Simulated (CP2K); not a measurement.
**CH5BF− (SMILES C[BH2-]F) at GFN0-xTB**

Aim: the energy change on altering one bond length of CH5BF− at GFN0-xTB, from 2 runs. 

Program for the calculation: CP2K 2026.2.

3 further runs of the same task are left out: 2 that didn't finish, 1 set aside as unsound or not needed.

## (1) The system as given

The species is CH5BF− (8 atoms), meant as a singlet with charge -1. SMILES: `C[BH2-]F`. The shape is that of a GFN2-xTB optimisation.

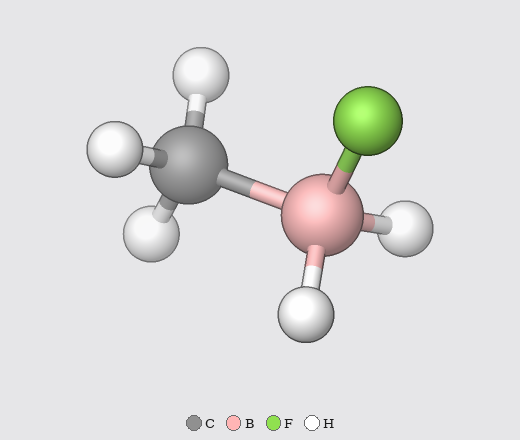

The structure, seen from a chosen angle (carbon grey, boron pink, fluorine green, hydrogen white).

## (2) Energy and gradient at GFN0-xTB

qs.inp reads:

```
&GLOBAL
 PROJECT_NAME qs
 RUN_TYPE ENERGY_FORCE
 PRINT_LEVEL MEDIUM
&END GLOBAL
&FORCE_EVAL
 METHOD QUICKSTEP
 &DFT
  CHARGE -1
  &QS
   METHOD XTB
   EPS_DEFAULT 1.0E-10
   &XTB
    GFN_TYPE 0
    CHECK_ATOMIC_CHARGES F
   &END XTB
  &END QS
  &POISSON
   PERIODIC NONE
   POISSON_SOLVER ANALYTIC
  &END POISSON
  &SCF
   SCF_GUESS ATOMIC
   EPS_SCF 1.0E-06
   MAX_SCF 150
   ADDED_MOS 8
   &DIAGONALIZATION
    ALGORITHM STANDARD
   &END DIAGONALIZATION
   &MIXING
    METHOD DIRECT_P_MIXING
    ALPHA 0.4
   &END MIXING
   &SMEAR ON
    METHOD FERMI_DIRAC
    ELECTRONIC_TEMPERATURE [K] 300
   &END SMEAR
  &END SCF
  &PRINT
   &MOMENTS
    PERIODIC F
    REFERENCE COM
    MAX_MOMENT 1
   &END MOMENTS
   &MO ON
    ENERGIES T
    OCCUPATION_NUMBERS T
    NDIGITS 6
    &EACH
     QS_SCF 0
    &END EACH
    ADD_LAST NUMERIC
   &END MO
   &HIRSHFELD OFF
   &END HIRSHFELD
  &END PRINT
 &END DFT
 &SUBSYS
  &CELL
   ABC 19.4 18.8 18.7
   PERIODIC NONE
  &END CELL
  &COORD
   UNIT bohr
   C     -1.1934376     0.9341861    -0.4890233
   B      1.0552798    -0.9886480     0.4781763
   F      3.4438558     0.3708210     0.5317500
   H     -3.0229571    -0.0268341    -0.5401971
   H     -0.8315929     1.6575355    -2.3894453
   H     -1.3995123     2.5719362     0.7520165
   H      0.6391810    -1.7413070     2.6318783
   H      1.3091456    -2.7777084    -0.9751554
  &END COORD
  &TOPOLOGY
   &CENTER_COORDINATES
   &END CENTER_COORDINATES
  &END TOPOLOGY
 &END SUBSYS
 &PRINT
  &FORCES ON
  &END FORCES
 &END PRINT
&END FORCE_EVAL
```

Started as:

```
OMP_NUM_THREADS=1 cp2k.psmp -i qs.inp -o qs.out
```

Standard output:

```text
CP2K| version string:                                       CP2K version 2026.2
[...]
 GLOBAL| Method name                                                        CP2K
[...]
 GLOBAL| Run type                                                   ENERGY_FORCE
[...]
                             - Atoms:                                          8
[...]
                             - Spherical basis functions:                     22
[...]
 Number of electrons:                                                         20
[...]
  Fermi energy:                                                -0.17799763783015
[...]
 TB_DIPOLE| Moment [Debye]         -0.67831768       1.41358862      -0.53305119
 TB_DIPOLE| Derivative [a.u.]       0.00000000       0.00000000       0.00000000
[...]
 ENERGY| Total FORCE_EVAL ( QS ) energy [hartree]            -11.568586171382981
 FORCES| Atomic forces [hartree/bohr]
 FORCES|   Atom     x               y               z               |f|
 FORCES|      1  1.08672743E-02 -7.59035578E-03  4.06688310E-03   1.38654495E-02
 FORCES|      2  9.66564306E-03  1.54341572E-02 -2.52647444E-03   1.83853458E-02
 FORCES|      3 -2.19151038E-02 -1.09307521E-02 -9.60905480E-04   2.45087017E-02
 FORCES|      4 -1.53142588E-03 -3.42267380E-03  7.17487692E-04   3.81768906E-03
 FORCES|      5  2.26242127E-03  3.21156554E-05 -4.03079239E-03   4.62243104E-03
 FORCES|      6  8.07195680E-04  2.37389887E-03  3.94633734E-03   4.67552554E-03
 FORCES|      7  2.55883714E-04  1.54719053E-03 -2.25962280E-03   2.75048545E-03
 FORCES|      8 -4.11888319E-04  2.55641940E-03  1.04708698E-03   2.79308490E-03
 FORCES| Sum     4.82469967E-17 -4.33680869E-18  6.83047369E-17
 FORCES| Total atomic force                                       8.37383883E-17
[...]
```

It took 0.2 s on 1 thread of Arm Neoverse V2, shared host.

## (3) The distorted shape

qs.inp reads:

```
&GLOBAL
  PROJECT qs
  RUN_TYPE ENERGY_FORCE
  PRINT_LEVEL MEDIUM
&END GLOBAL
&FORCE_EVAL
  METHOD Quickstep
  &DFT
    CHARGE -1
    &QS
      METHOD XTB
      EPS_DEFAULT 1.0E-10
      &XTB
        GFN_TYPE 0
        CHECK_ATOMIC_CHARGES F
      &END XTB
    &END QS
    &POISSON
      PERIODIC NONE
      POISSON_SOLVER ANALYTIC
    &END POISSON
    &SCF
      SCF_GUESS ATOMIC
      EPS_SCF 1.0E-06
      MAX_SCF 150
      ADDED_MOS 8
      &DIAGONALIZATION
        ALGORITHM STANDARD
      &END DIAGONALIZATION
      &MIXING
        METHOD DIRECT_P_MIXING
        ALPHA 0.4
      &END MIXING
      &SMEAR ON
        METHOD FERMI_DIRAC
        ELECTRONIC_TEMPERATURE [K] 300
      &END SMEAR
    &END SCF
    ! extra output
    &PRINT
      &MOMENTS
        PERIODIC F
        REFERENCE COM
        MAX_MOMENT 1
      &END MOMENTS
      &MO ON
        ENERGIES T
        OCCUPATION_NUMBERS T
        NDIGITS 6
        &EACH
          QS_SCF 0
        &END EACH
        ADD_LAST NUMERIC
      &END MO
      &HIRSHFELD OFF
      &END HIRSHFELD
    &END PRINT
  &END DFT
  &SUBSYS
    ! vacuum box
    &CELL
      ABC 19.9 18.8 18.7
      PERIODIC NONE
    &END CELL
    &COORD
      UNIT bohr
      C     -2.0294922     0.4583417    -0.5077751
      B      0.2192252    -1.4644924     0.4594245
      F      3.4438558     0.3708210     0.5317500
      H     -3.8590116    -0.5026785    -0.5589489
      H     -1.6676474     1.1816911    -2.4081971
      H     -2.2355668     2.0960918     0.7332648
      H     -0.1968736    -2.2171514     2.6131265
      H      0.4730910    -3.2535528    -0.9939071
    &END COORD
    &TOPOLOGY
      &CENTER_COORDINATES
      &END CENTER_COORDINATES
    &END TOPOLOGY
  &END SUBSYS
  &PRINT
    &FORCES ON
    &END FORCES
  &END PRINT
&END FORCE_EVAL
```

Started as:

```
OMP_NUM_THREADS=1 cp2k.psmp -i qs.inp -o qs.out
```

Standard output:

```text
CP2K| version string:                                       CP2K version 2026.2
[...]
 GLOBAL| Method name                                                        CP2K
[...]
 GLOBAL| Run type                                                   ENERGY_FORCE
[...]
                             - Atoms:                                          8
[...]
                             - Spherical basis functions:                     22
[...]
 Number of electrons:                                                         20
[...]
  Fermi energy:                                                -0.26492265222855
[...]
 TB_DIPOLE| Moment [Debye]         -3.63258925      -0.05376421      -0.65987424
 TB_DIPOLE| Derivative [a.u.]       0.00000000       0.00000000       0.00000000
[...]
 ENERGY| Total FORCE_EVAL ( QS ) energy [hartree]            -11.545494840829543
 FORCES| Atomic forces [hartree/bohr]
 FORCES|   Atom     x               y               z               |f|
 FORCES|      1  2.64509184E-02 -7.32870145E-03  6.85248386E-03   2.82898831E-02
 FORCES|      2 -7.48545990E-02 -2.24109250E-02 -7.35823104E-03   7.84831454E-02
 FORCES|      3  2.38489758E-02  1.28919848E-02  7.22740236E-04   2.71200898E-02
 FORCES|      4  1.45389770E-03 -5.26519029E-03  1.80418967E-03   5.75249057E-03
 FORCES|      5  1.59036132E-03 -3.78011320E-04 -3.27141065E-03   3.65708481E-03
 FORCES|      6  3.65966367E-04  1.57258964E-03  3.33882557E-03   3.70873641E-03
 FORCES|      7  1.14650726E-02  9.09526783E-03 -5.69558055E-03   1.57038665E-02
 FORCES|      8  9.67940677E-03  1.18229858E-02  3.60698290E-03   1.56998164E-02
 FORCES| Sum    -8.84708973E-17  2.08166817E-16 -5.06105574E-16
 FORCES| Total atomic force                                       5.54349507E-16
[...]
```

Wall time 0.2 s (1 thread of Arm Neoverse V2, shared host).

## (4) Summary of results

Level: GFN0-xTB.

| quantity | value |
| --- | --- |
| first shape: total energy | -11.56859 Eh |
| first shape: HOMO energy | -11.71 eV |
| first shape: LUMO energy | -3.95 eV |
| first shape: HOMO–LUMO gap | 7.76 eV |
| first shape: dispersion energy | -4.42 kJ/mol |
| first shape: largest force on an atom | 1.260 eV/Å |
| distorted shape: total energy | -11.54549 Eh |
| distorted shape: HOMO energy | -11.96 eV |
| distorted shape: LUMO energy | -6.31 eV |
| distorted shape: HOMO–LUMO gap | 5.65 eV |
| distorted shape: dispersion energy | -4.28 kJ/mol |
| distorted shape: largest force on an atom | 4.036 eV/Å |
| energy change with the B2–F3 bond stretched from 1.455 to 1.964 Å | 0.628 eV |

With the B2–F3 bond stretched from 1.455 to 1.964 Å the energy rises by 0.63 eV (60.6 kJ/mol). The first shape isn't relaxed at this level, so the change isn't measured from a minimum. The largest force (first shape) is 1.26 eV/Å: the shape isn't a stationary point for this species at this level.
